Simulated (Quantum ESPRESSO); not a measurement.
# ZnSe (zinc blende type): gap and tunnelling decay against the lattice constant, part 2 of 4

Aim: the equilibrium lattice constant of ZnSe (zinc blende type), and how gap and tunnelling decay along [001] change around it.

Quantum ESPRESSO 7.5; plane-wave DFT, PBE, GBRV ultrasoft pseudopotentials.

So far: Set-up; Ground state, a = 5.396 Å.

**3. Complex bands with pwcond.x, a = 5.396 Å**

Level of this step: complex band structure by pwcond; plane-wave DFT, PBE, GBRV ultrasoft pseudopotentials (Quantum ESPRESSO).

ikind = 0 solves one period of the crystal for all kz, real and complex, at each energy and k across. ewind and epsproj trim the two-dimensional plane-wave basis; nz1 sets the subslabs.

Input file a0.cbs.in:

```
&inputcond
  outdir = './out'
  prefixl = 'a0.scf'
  band_file = 'a0.cbs'
  ikind = 0
  ewind = 4.0
  epsproj = 1e-05
  nz1 = 7
  energy0 = 3.5
  denergy = -0.1
/
3
  0.00000000 0.00000000 1.00000000
  0.50000000 0.00000000 1.00000000
  0.50000000 0.50000000 1.00000000
46
```

Started as:

```sh
$ OMP_NUM_THREADS=1 mpirun -n 4 pwcond.x -in a0.cbs.in > a0.cbs.out
```

The log of the run:

```text
[banner, memory and clock lines left out]
Program PWCOND v.7.5 starts

          URL

     ./out/a0.scf.save/

     IMPORTANT: XC functional enforced from input :
     Exchange-correlation= PBE
                           (   1   4   3   4   0   0   0)
     Any further DFT definition will be discarded
     Please, verify this is what you really want

     Reading collected, re-writing distributed wavefunctions

===== INPUT FILE containing the left lead =====

     GEOMETRY:

     lattice parameter (alat)  =       7.2103  a.u.
     the volume                =     530.1301 (a.u.)^3
     the cross section         =      51.9890 (a.u.)^2
     l of the unit cell        =       1.4142 (alat)
     number of atoms/cell      =            4
     number of atomic types    =            2

     crystal axes: (cart. coord. in units of alat)
               a(1) = (  1.0000  0.0000  0.0000 )
               a(2) = (  0.0000  1.0000  0.0000 )
               a(3) = (  0.0000  0.0000  1.4142 )

   Cartesian axes

     site n.     atom                  positions (alat units)
          1        Zn     tau(  1)=(  0.0000  0.0000  1.4142  )
          2        Se     tau(  2)=(  0.5000  0.0000  0.3536  )
          3        Zn     tau(  3)=(  0.5000  0.5000  0.7071  )
          4        Se     tau(  4)=(  0.0000  0.5000  1.0607  )

     nr1s                      =           30
     nr2s                      =           30
     nr3s                      =           45
     nr1sx                     =           30
     nr2sx                     =           30
     nr3sx                     =           45
     nr1                       =           36
     nr2                       =           36
     nr3                       =           45
     nr1x                      =           36
     nr2x                      =           36
     nr3x                      =           45

 _______________________________
  Radii of nonlocal spheres:

     type       ibeta     ang. mom.          radius (alat units)
       Zn         1         0                    0.2524
       Zn         2         0                    0.2524
       Zn         3         1                    0.2524
       Zn         4         1                    0.2524
       Zn         5         2                    0.2524
       Zn         6         2                    0.2524
       Se         1         0                    0.2508
       Se         2         0                    0.2508
       Se         3         1                    0.2508
       Se         4         1                    0.2508
       Se         5         2                    0.2508
       Se         6         2                    0.2508
----- General information -----

----- Complex band structure calculation -----

     nrx                       =           30
     nry                       =           30
     nz1                       =            7

     energy0               =         3.5E+00
     denergy               =        -1.0E-01
     nenergy               =         46
     ecut2d                =         4.0E+01
     ewind                 =         4.0E+00
     epsproj               =         1.0E-05

     number of k_|| points=    3
                       cryst. coord.
        k(    1) = (   0.0000000   0.0000000), wk =   0.3333333
        k(    2) = (   0.5000000   0.0000000), wk =   0.3333333
        k(    3) = (   0.5000000   0.5000000), wk =   0.3333333
----- Information about left lead -----

     nocros                   =           18
     noins                    =           54
     norb                     =           90
     norbf                    =           90
     nrz                      =           45

      iorb      type   ibeta   ang. mom.   m       position (alat)
        1        1       1        0        1   taunew(   1)=(  0.0000  0.0000  0.0000)
        2        1       2        0        1   taunew(   2)=(  0.0000  0.0000  0.0000)
        3        1       3        1        1   taunew(   3)=(  0.0000  0.0000  0.0000)
        4        1       3        1        2   taunew(   4)=(  0.0000  0.0000  0.0000)
        5        1       3        1        3   taunew(   5)=(  0.0000  0.0000  0.0000)
        6        1       4        1        1   taunew(   6)=(  0.0000  0.0000  0.0000)
        7        1       4        1        2   taunew(   7)=(  0.0000  0.0000  0.0000)
        8        1       4        1        3   taunew(   8)=(  0.0000  0.0000  0.0000)
        9        1       5        2        1   taunew(   9)=(  0.0000  0.0000  0.0000)
       10        1       5        2        2   taunew(  10)=(  0.0000  0.0000  0.0000)
       11        1       5        2        3   taunew(  11)=(  0.0000  0.0000  0.0000)
       12        1       5        2        4   taunew(  12)=(  0.0000  0.0000  0.0000)
       13        1       5        2        5   taunew(  13)=(  0.0000  0.0000  0.0000)
       14        1       6        2        1   taunew(  14)=(  0.0000  0.0000  0.0000)
       15        1       6        2        2   taunew(  15)=(  0.0000  0.0000  0.0000)
       16        1       6        2        3   taunew(  16)=(  0.0000  0.0000  0.0000)
       17        1       6        2        4   taunew(  17)=(  0.0000  0.0000  0.0000)
       18        1       6        2        5   taunew(  18)=(  0.0000  0.0000  0.0000)
       19        2       1        0        1   taunew(  19)=(  0.5000  0.0000  0.3536)
       20        2       2        0        1   taunew(  20)=(  0.5000  0.0000  0.3536)
       21        2       3        1        1   taunew(  21)=(  0.5000  0.0000  0.3536)
       22        2       3        1        2   taunew(  22)=(  0.5000  0.0000  0.3536)
       23        2       3        1        3   taunew(  23)=(  0.5000  0.0000  0.3536)
       24        2       4        1        1   taunew(  24)=(  0.5000  0.0000  0.3536)
       25        2       4        1        2   taunew(  25)=(  0.5000  0.0000  0.3536)
       26        2       4        1        3   taunew(  26)=(  0.5000  0.0000  0.3536)
       27        2       5        2        1   taunew(  27)=(  0.5000  0.0000  0.3536)
       28        2       5        2        2   taunew(  28)=(  0.5000  0.0000  0.3536)
       29        2       5        2        3   taunew(  29)=(  0.5000  0.0000  0.3536)
       30        2       5        2        4   taunew(  30)=(  0.5000  0.0000  0.3536)
       31        2       5        2        5   taunew(  31)=(  0.5000  0.0000  0.3536)
       32        2       6        2        1   taunew(  32)=(  0.5000  0.0000  0.3536)
       33        2       6        2        2   taunew(  33)=(  0.5000  0.0000  0.3536)
       34        2       6        2        3   taunew(  34)=(  0.5000  0.0000  0.3536)
       35        2       6        2        4   taunew(  35)=(  0.5000  0.0000  0.3536)
       36        2       6        2        5   taunew(  36)=(  0.5000  0.0000  0.3536)
       37        1       1        0        1   taunew(  37)=(  0.5000  0.5000  0.7071)
       38        1       2        0        1   taunew(  38)=(  0.5000  0.5000  0.7071)
       39        1       3        1        1   taunew(  39)=(  0.5000  0.5000  0.7071)
       40        1       3        1        2   taunew(  40)=(  0.5000  0.5000  0.7071)
       41        1       3        1        3   taunew(  41)=(  0.5000  0.5000  0.7071)
       42        1       4        1        1   taunew(  42)=(  0.5000  0.5000  0.7071)
       43        1       4        1        2   taunew(  43)=(  0.5000  0.5000  0.7071)
       44        1       4        1        3   taunew(  44)=(  0.5000  0.5000  0.7071)
       45        1       5        2        1   taunew(  45)=(  0.5000  0.5000  0.7071)
       46        1       5        2        2   taunew(  46)=(  0.5000  0.5000  0.7071)
       47        1       5        2        3   taunew(  47)=(  0.5000  0.5000  0.7071)
       48        1       5        2        4   taunew(  48)=(  0.5000  0.5000  0.7071)
       49        1       5        2        5   taunew(  49)=(  0.5000  0.5000  0.7071)
       50        1       6        2        1   taunew(  50)=(  0.5000  0.5000  0.7071)
       51        1       6        2        2   taunew(  51)=(  0.5000  0.5000  0.7071)
       52        1       6        2        3   taunew(  52)=(  0.5000  0.5000  0.7071)
       53        1       6        2        4   taunew(  53)=(  0.5000  0.5000  0.7071)
       54        1       6        2        5   taunew(  54)=(  0.5000  0.5000  0.7071)
       55        2       1        0        1   taunew(  55)=(  0.0000  0.5000  1.0607)
       56        2       2        0        1   taunew(  56)=(  0.0000  0.5000  1.0607)
       57        2       3        1        1   taunew(  57)=(  0.0000  0.5000  1.0607)
       58        2       3        1        2   taunew(  58)=(  0.0000  0.5000  1.0607)
       59        2       3        1        3   taunew(  59)=(  0.0000  0.5000  1.0607)
       60        2       4        1        1   taunew(  60)=(  0.0000  0.5000  1.0607)
       61        2       4        1        2   taunew(  61)=(  0.0000  0.5000  1.0607)
       62        2       4        1        3   taunew(  62)=(  0.0000  0.5000  1.0607)
       63        2       5        2        1   taunew(  63)=(  0.0000  0.5000  1.0607)
       64        2       5        2        2   taunew(  64)=(  0.0000  0.5000  1.0607)
       65        2       5        2        3   taunew(  65)=(  0.0000  0.5000  1.0607)
       66        2       5        2        4   taunew(  66)=(  0.0000  0.5000  1.0607)
       67        2       5        2        5   taunew(  67)=(  0.0000  0.5000  1.0607)
       68        2       6        2        1   taunew(  68)=(  0.0000  0.5000  1.0607)
       69        2       6        2        2   taunew(  69)=(  0.0000  0.5000  1.0607)
       70        2       6        2        3   taunew(  70)=(  0.0000  0.5000  1.0607)
       71        2       6        2        4   taunew(  71)=(  0.0000  0.5000  1.0607)
       72        2       6        2        5   taunew(  72)=(  0.0000  0.5000  1.0607)
       73        1       1        0        1   taunew(  73)=(  0.0000  0.0000  1.4142)
       74        1       2        0        1   taunew(  74)=(  0.0000  0.0000  1.4142)
       75        1       3        1        1   taunew(  75)=(  0.0000  0.0000  1.4142)
       76        1       3        1        2   taunew(  76)=(  0.0000  0.0000  1.4142)
       77        1       3        1        3   taunew(  77)=(  0.0000  0.0000  1.4142)
       78        1       4        1        1   taunew(  78)=(  0.0000  0.0000  1.4142)
       79        1       4        1        2   taunew(  79)=(  0.0000  0.0000  1.4142)
       80        1       4        1        3   taunew(  80)=(  0.0000  0.0000  1.4142)
       81        1       5        2        1   taunew(  81)=(  0.0000  0.0000  1.4142)
       82        1       5        2        2   taunew(  82)=(  0.0000  0.0000  1.4142)
       83        1       5        2        3   taunew(  83)=(  0.0000  0.0000  1.4142)
       84        1       5        2        4   taunew(  84)=(  0.0000  0.0000  1.4142)
       85        1       5        2        5   taunew(  85)=(  0.0000  0.0000  1.4142)
       86        1       6        2        1   taunew(  86)=(  0.0000  0.0000  1.4142)
       87        1       6        2        2   taunew(  87)=(  0.0000  0.0000  1.4142)
       88        1       6        2        3   taunew(  88)=(  0.0000  0.0000  1.4142)
       89        1       6        2        4   taunew(  89)=(  0.0000  0.0000  1.4142)
       90        1       6        2        5   taunew(  90)=(  0.0000  0.0000  1.4142)
 ngper, shell number =          169          26
 ngper, n2d =          169         140
---  E-Ef =    3.5000000  k =    0.0000000   0.0000000
---  ie =          1  ik =          1
 Nchannels of the left tip =            3
 Right moving states:
   k1(2pi/a)   k2(2pi/a)   E-Ef (eV)
   0.1451272  -0.0000000   3.5000000
   0.2696593   0.0000000   3.5000000
   0.4496052   0.0000000   3.5000000
 Left moving states:
   k1(2pi/a)   k2(2pi/a)   E-Ef (eV)
  -0.1451272  -0.0000000   3.5000000
  -0.2696593  -0.0000000   3.5000000
  -0.4496052  -0.0000000   3.5000000

---  E-Ef =    3.4000000  k =    0.0000000   0.0000000
---  ie =          2  ik =          1
 Nchannels of the left tip =            3
 Right moving states:
   k1(2pi/a)   k2(2pi/a)   E-Ef (eV)
   0.0685360  -0.0000000   3.4000000
   0.2560818   0.0000000   3.4000000
   0.4230562   0.0000000   3.4000000
 Left moving states:
   k1(2pi/a)   k2(2pi/a)   E-Ef (eV)
  -0.0685360  -0.0000000   3.4000000
  -0.2560818  -0.0000000   3.4000000
  -0.4230562  -0.0000000   3.4000000
[... further energies and points left out ...]
---  E-Ef =   -0.9000000  k =    0.5000000   0.5000000
---  ie =         45  ik =          3
 Nchannels of the left tip =            0
 Right moving states:
   k1(2pi/a)   k2(2pi/a)   E-Ef (eV)
 Left moving states:
   k1(2pi/a)   k2(2pi/a)   E-Ef (eV)

---  E-Ef =   -1.0000000  k =    0.5000000   0.5000000
---  ie =         46  ik =          3
 Nchannels of the left tip =            0
 Right moving states:
   k1(2pi/a)   k2(2pi/a)   E-Ef (eV)
 Left moving states:
   k1(2pi/a)   k2(2pi/a)   E-Ef (eV)

Note: The following floating-point exceptions are signalling: IEEE_UNDERFLOW_FLAG
Note: The following floating-point exceptions are signalling: IEEE_UNDERFLOW_FLAG
Note: The following floating-point exceptions are signalling: IEEE_UNDERFLOW_FLAG
Note: The following floating-point exceptions are signalling: IEEE_UNDERFLOW_FLAG
```

Elapsed: 3.2 min, on 4 MPI ranks of Arm Neoverse V1, shared host; peak memory 0.31 GiB.

This step gave:

| Property | Result |
| --- | --- |
| peak of the smallest κ at the zone centre | 0.125 Å⁻¹ |
| energy of the peak at the zone centre | 0.9 eV |

K across = (0, 0) in the cell's reciprocal vectors; values within 0.0025 1/Å of each other count once, columns are sorted by size at each energy, a dash where no further value was kept. The Im kz of the slowest decaying states by energy, zero at the highest filled level of the SCF mesh:

| energy (eV) | decay 1 (Å⁻¹) | decay 2 (Å⁻¹) | decay 3 (Å⁻¹) |
| --- | --- | --- | --- |
| -1.00 | 1.06 | 1.50 | 1.66 |
| -0.70 | 1.00 | 1.49 | 1.72 |
| -0.50 | 0.971 | 1.48 | 1.75 |
| -0.20 | 0.919 | 1.47 | 1.82 |
| 0.00 | 0.003 | 0.006 | 0.009 |
| 0.10 | 0.057 | 0.112 | 0.867 |
| 0.30 | 0.093 | 0.188 | 0.814 |
| 0.60 | 0.117 | 0.254 | 0.75 |
| 0.90 | 0.125 | 0.298 | 0.689 |
| 1.10 | 0.123 | 0.32 | 0.648 |
| 1.40 | 0.109 | 0.345 | 0.582 |
| 1.60 | 0.09 | 0.357 | 0.533 |
| 1.90 | 0.006 | 0.371 | 0.449 |
| 2.20 | 0.342 | 0.379 | 0.502 |
| 2.40 | 0.243 | 0.382 | 0.456 |
| 2.70 | 0.379 | 0.383 | 1.29 |
| 3.00 | 0.282 | 0.38 | 1.27 |
| 3.20 | 0.192 | 0.376 | 1.26 |
| 3.50 | 0.366 | 1.24 | 1.97 |

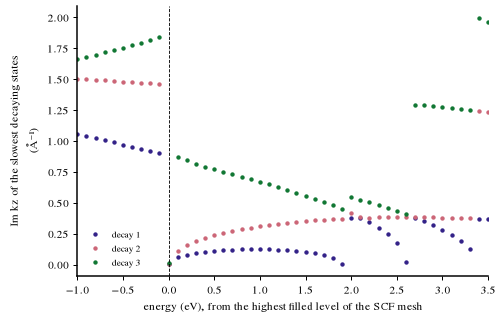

Im kz of the slowest decaying states against energy.

K across = (1/2, 0) in the cell's reciprocal vectors; values within 0.0025 1/Å of each other count once, columns are sorted by size at each energy, a dash where no further value was kept. The Im kz of the slowest decaying states by energy, zero at the highest filled level of the SCF mesh:

| energy (eV) | decay 1 (Å⁻¹) | decay 2 (Å⁻¹) | decay 3 (Å⁻¹) |
| --- | --- | --- | --- |
| -1.00 | 0.085 | 0.413 | 1.32 |
| -0.70 | 0.155 | 0.601 | 1.26 |
| -0.50 | 0.183 | 0.654 | 1.22 |
| -0.20 | 0.212 | 0.699 | 1.17 |
| 0.00 | 0.225 | 0.718 | 1.14 |
| 0.10 | 0.231 | 0.725 | 1.12 |
| 0.30 | 0.239 | 0.736 | 1.09 |
| 0.60 | 0.247 | 0.744 | 1.05 |
| 0.90 | 0.248 | 0.747 | 1.00 |
| 1.10 | 0.246 | 0.745 | 0.976 |
| 1.40 | 0.238 | 0.74 | 0.932 |
| 1.60 | 0.229 | 0.735 | 0.903 |
| 1.90 | 0.209 | 0.725 | 0.859 |
| 2.20 | 0.179 | 0.711 | 0.815 |
| 2.40 | 0.149 | 0.701 | 0.785 |
| 2.70 | 0.072 | 0.683 | 0.738 |
| 3.00 | 0.663 | 0.69 | 1.77 |
| 3.20 | 0.648 | 0.657 | 1.75 |
| 3.50 | 0.604 | 0.624 | 1.73 |

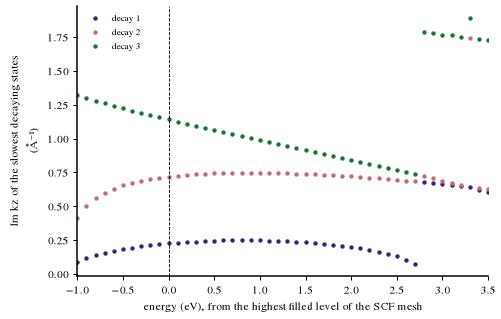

Im kz of the slowest decaying states, plotted against energy.

K across = (1/2, 1/2) in the cell's reciprocal vectors; values within 0.0025 1/Å of each other count once, columns are sorted by size at each energy, a dash where no further value was kept. The Im kz of the slowest decaying states by energy, zero at the highest filled level of the SCF mesh:

| energy (eV) | decay 1 (Å⁻¹) | decay 2 (Å⁻¹) | decay 3 (Å⁻¹) |
| --- | --- | --- | --- |
| -1.000 | 0.364 | 0.383 | 1.73 |
| -0.500 | 0.367 | 0.393 | 1.72 |
| 0.000 | 0.358 | 0.391 | 1.71 |
| 0.500 | 0.338 | 0.381 | 1.70 |
| 1.000 | 0.308 | 0.362 | 1.68 |
| 1.500 | 0.265 | 0.335 | 1.67 |
| 2.000 | 0.202 | 0.296 | 1.65 |
| 2.500 | 0.085 | 0.244 | 1.63 |
| 3.000 | 0.164 | 1.61 | 1.84 |
| 3.500 | 1.59 | 1.81 | 1.90 |

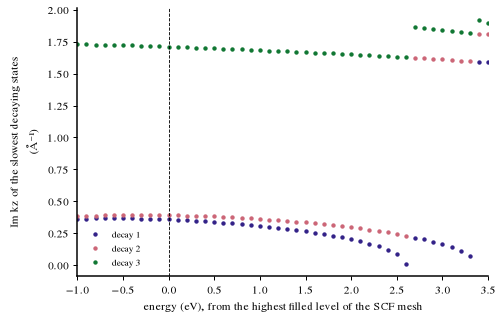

Im kz of the slowest decaying states, plotted against energy.

**4. Self-consistent run, a = 5.482 Å**

Input file a1.scf.in:

```
&control
  prefix = 'a1.scf'
  outdir = './out'
  pseudo_dir = './pseudo'
  calculation = 'scf'
  tprnfor = .true.
/
&system
  ibrav = 0
  nat = 4
  ntyp = 2
  ecutwfc = 40
  ecutrho = 200
  occupations = 'fixed'
  nbnd = 30
/
&electrons
  conv_thr = 1e-09
  mixing_beta = 0.6
  electron_maxstep = 120
/
ATOMIC_SPECIES
  Zn  65.3800  zn_pbe_v1.uspp.F.UPF
  Se  78.9710  se_pbe_v1.uspp.F.UPF
CELL_PARAMETERS angstrom
  3.87635937446465 0.00000000000000 0.00000000000000
  0.00000000000000 3.87635937446465 0.00000000000000
  0.00000000000000 0.00000000000000 5.48200000000000
ATOMIC_POSITIONS crystal
  Zn  0.000000000000 0.000000000000 0.000000000000
  Se  0.500000000000 0.000000000000 0.250000000000
  Zn  0.500000000000 0.500000000000 0.500000000000
  Se  0.000000000000 0.500000000000 0.750000000000
K_POINTS automatic
  6 6 6 0 0 0
```

Started as:

```sh
$ OMP_NUM_THREADS=1 mpirun -n 4 pw.x -nk 4 -in a1.scf.in > a1.scf.out
```

The log of the run:

```text
[banner, memory and clock lines left out]
Program PWSCF v.7.5 starts
[...]
Message from routine setup:
[...]
number of electrons       =        52.00
     number of Kohn-Sham states=           30
     kinetic-energy cutoff     =      40.0000  Ry
     charge density cutoff     =     200.0000  Ry
[...]
number of k points=    40
[...]
Dense  grid:    26523 G-vectors     FFT dimensions: (  36,  36,  48)
[...]
Starting wfcs are   34 randomized atomic wfcs
[...]
estimated scf accuracy    <       0.14808449 Ry
[...]
estimated scf accuracy    <       0.07659314 Ry
[...]
estimated scf accuracy    <       0.00243414 Ry
[...]
estimated scf accuracy    <       0.00023452 Ry
[...]
estimated scf accuracy    <       0.00000389 Ry
[...]
estimated scf accuracy    <       0.00000397 Ry
[...]
estimated scf accuracy    <       0.00000004 Ry
[...]
estimated scf accuracy    <          6.8E-09 Ry
[...]
estimated scf accuracy    <          5.7E-09 Ry
[...]
highest occupied, lowest unoccupied level (ev):     7.7651    9.4604
!    total energy              =   -1010.49309865 Ry
     estimated scf accuracy    <          1.9E-11 Ry
[...]
one-electron contribution =    -916.26497839 Ry
     hartree contribution      =     472.95025462 Ry
     xc contribution           =    -144.09443821 Ry
     ewald contribution        =    -423.08393668 Ry
     convergence has been achieved in  10 iterations
[...]
Total force =     0.000000     Total SCF correction =     0.000003
[...]
```

Run time: 17 s. Hardware: 4 MPI ranks; peak memory 0.36 GiB; 68 s of CPU time.

This step gave:

```
free energy                          : -13748.4590 eV
valence top, on the run's zero       : 7.765 eV
conduction bottom, on the run's zero : 9.460 eV
gap by band count                    : 1.695 eV
```

**5. Complex band structure, a = 5.482 Å**

a1.cbs.in is the input of step 3 with these lines changed:

```diff
@@ -2,4 +2,4 @@
   outdir = './out'
-  prefixl = 'a0.scf'
-  band_file = 'a0.cbs'
+  prefixl = 'a1.scf'
+  band_file = 'a1.cbs'
   ikind = 0
```

Started as:

```sh
$ OMP_NUM_THREADS=1 mpirun -n 4 pwcond.x -in a1.cbs.in > a1.cbs.out
```

The log of the run:

```text
[banner, memory and clock lines left out]
Program PWCOND v.7.5 starts
[citation notice left out]

[...]
./out/a1.scf.save/

     IMPORTANT: XC functional enforced from input :
     Exchange-correlation= PBE
                           (   1   4   3   4   0   0   0)
     Any further DFT definition will be discarded
     Please, verify this is what you really want

     Reading collected, re-writing distributed wavefunctions

===== INPUT FILE containing the left lead =====

     GEOMETRY:

     lattice parameter (alat)  =       7.3253  a.u.
[...]
Left moving states:
   k1(2pi/a)   k2(2pi/a)   E-Ef (eV)
  -0.2856572  -0.0000000   3.4000000
  -0.3929987  -0.0000000   3.4000000
[... further energies and points left out ...]
---  E-Ef =   -0.9000000  k =    0.5000000   0.5000000
---  ie =         45  ik =          3
 Nchannels of the left tip =            0
 Right moving states:
   k1(2pi/a)   k2(2pi/a)   E-Ef (eV)
 Left moving states:
   k1(2pi/a)   k2(2pi/a)   E-Ef (eV)

---  E-Ef =   -1.0000000  k =    0.5000000   0.5000000
---  ie =         46  ik =          3
 Nchannels of the left tip =            0
 Right moving states:
   k1(2pi/a)   k2(2pi/a)   E-Ef (eV)
 Left moving states:
   k1(2pi/a)   k2(2pi/a)   E-Ef (eV)

[...]
```

It took 3.2 min on 4 MPI ranks; peak memory 0.31 GiB; 13 min of CPU time.

Numbers from this step:

| Quantity | Value |
| --- | --- |
| peak of the smallest κ at the zone centre | 0.114 Å⁻¹ |
| energy of the peak at the zone centre | 0.8 eV |

(Continued in part 3 of 4.)

[Logs are printed without paths, hosts, clocks, repeated set-up lines and the standing remarks that a program may print on its own settings, such as how far it seeks lower states.]

[Hosts, paths, dates, database ids (printed as entryN), source tags and the programs' standing remarks are cut or masked in the printed files.]

[Maps of the electrostatic potential energy from the unnamed code leave out the sawtooth potential of an applied field or a dipole correction, so their vacuum need not be flat; planar profiles and work functions include it.]
